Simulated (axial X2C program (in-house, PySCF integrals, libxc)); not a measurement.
# FrF⁻: relativistic diatomic calculation

- system: FrF⁻, single determinant with M_S = 1/2 and |Λ| = 1 (not the lowest found).
- method: PBE0, spin-free X2C-1e, Fr dyall-av2z, F dyall-av2z (cores contracted) (axial X2C program (in-house, PySCF integrals, libxc))

**Input file**
```
{"zs": [87, 9], "q": -1, "bas": ["dyall-av2z", "dyall-av2z"], "levels": ["PBE0", "HF", "BP86", "TPSSh"], "cc": false, "r0": 2.009, "npts": 10, "nst": 2, "ntry": 6}
```

The line is the task of a batch: nuclear charges, charge, bases, the levels to run, a first guess of the distance and further settings. This report covers PBE0 without spin-orbit coupling. The log is that of the reference distance 2.519 Å, started from orbitals converged before.

Launched within a batch (the task file carries these settings):
```bash
python <driver script> task.json out
```

**The program's output**
```
spin-free X2C-1e  PBE0
basis functions 178  fitting functions 1010  grid points 5083
iter        total energy     max residual
   1     -24365.247986233     9.17e-06
   2     -24365.247986285     5.36e-06
   3     -24365.247986297     4.35e-06
   4     -24365.247986315     4.14e-06
   5     -24365.247986317     6.70e-07
   6     -24365.247986317     4.91e-08
converged
one-electron -33532.16504372  Coulomb 9451.63369142  exact exchange -110.58982143  xc functional -338.61500479  nuclear repulsion 164.48819220
```

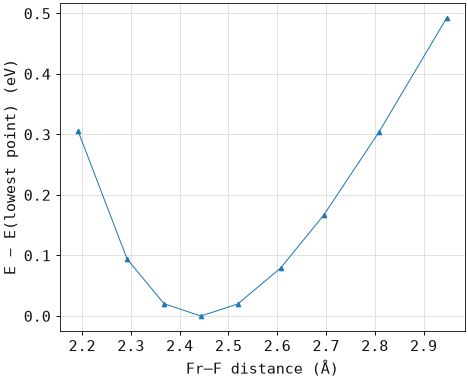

*Energy at 9 bond lengths, for one set of occupations held fixed; the line joins the points.*

A polynomial of degree 6 through 9 points gives rₑ = 2.440 Å, ωₑ = 331.1 cm⁻¹, ωₑxₑ = 1.6 cm⁻¹ and Bₑ = 0.1617 cm⁻¹. The minimum lies 1.56 eV below Fr + F⁻, each computed as one determinant at the same level.

**Outcome**

- outcome: converged; a filled level lies above zero
- bond length rₑ: 2.440 Å
- ωₑ: 331.1 cm⁻¹
- energy at the minimum: −24365.24871 hartree
- depth below the fragments: 1.56 eV
- largest ⟨S²⟩ along the curve: 0.75
- hardware: 1 CPU thread, shared host
- wall time: 7.1 s

**What is odd here**

This input holds a deliberate oddity: far start. The program ran to the end. Its numbers are those of the input as typed; this run alone doesn't show how far the oddity moves them. The highest filled level (PBE0, up to 0.30 eV) lies above zero. That is common for anions, where the functional's self-interaction leaves the outer electrons unbound; only the finite basis holds them, so such levels depend on it. To bear in mind: 9 of the 10 points asked for were kept; at some distances an empty level lies below a filled one, since the occupations are held fixed.
